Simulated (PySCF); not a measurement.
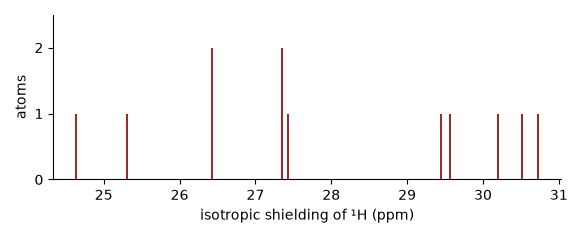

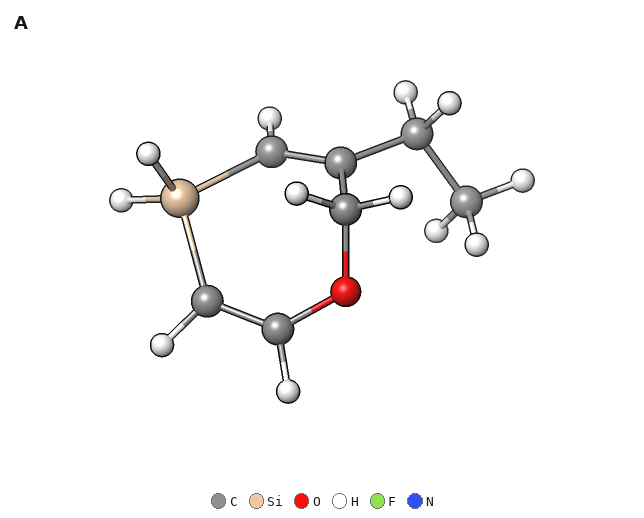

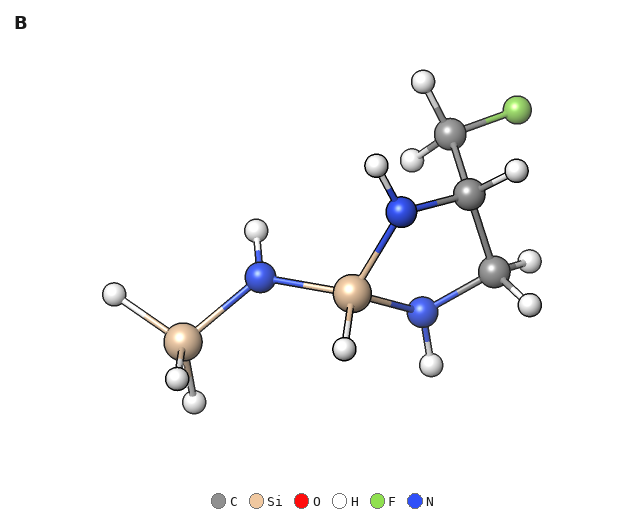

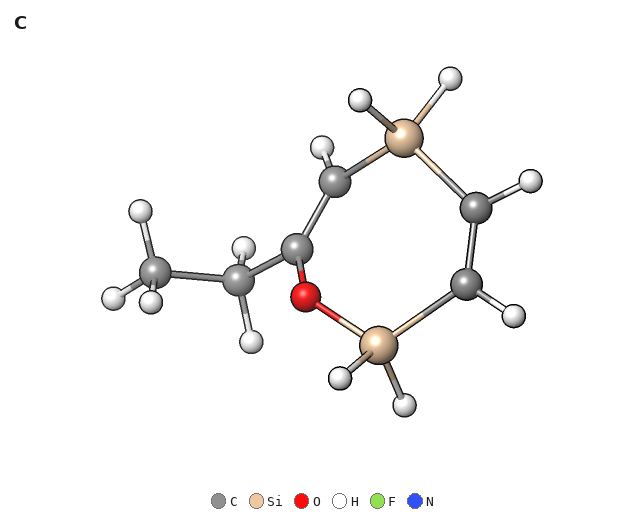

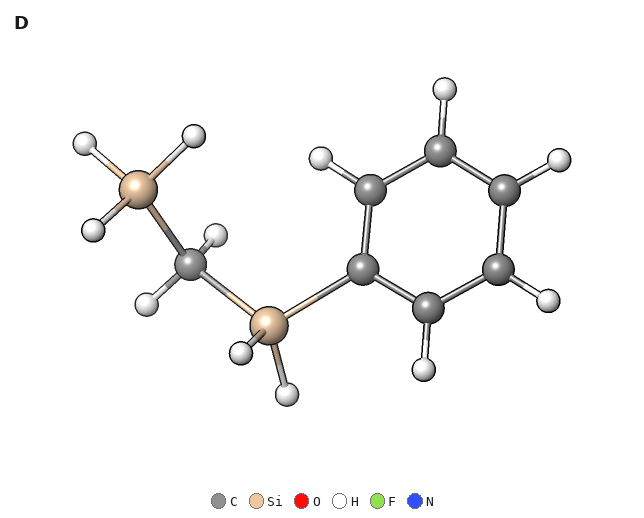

The sticks are computed shieldings of one of the molecules, for one fixed geometry (GFN2-xTB) with near-equal lines merged to their mean. Low shielding means a high chemical shift. Method: GIAO PBE0/pcSseg-1 NMR shielding, non-relativistic, gas phase (PySCF 2.14.0).

**Which molecule gives this pattern?**

A, `CCC1=C[SiH2]C=COC1`. Its 12 H atoms give lines at 24.64, 25.31, 26.43 (2 atoms), 27.36 (2 atoms), 27.43, 29.45, 29.56, 30.20, 30.52, 30.72 ppm.

The geometry is semi-empirical. Around Si such bond lengths and angles can be off by a tenth of an ångström or more and by several degrees, and values that hang on the shape move with them.

Time and hardware: 4 timed runs behind this (PBE0/pcSseg-1 NMR shielding; inputs of 21 atoms) took 36 to 64 s of wall time each, on one thread of various Intel Xeon processors. The hosts were shared, so the times are rough.
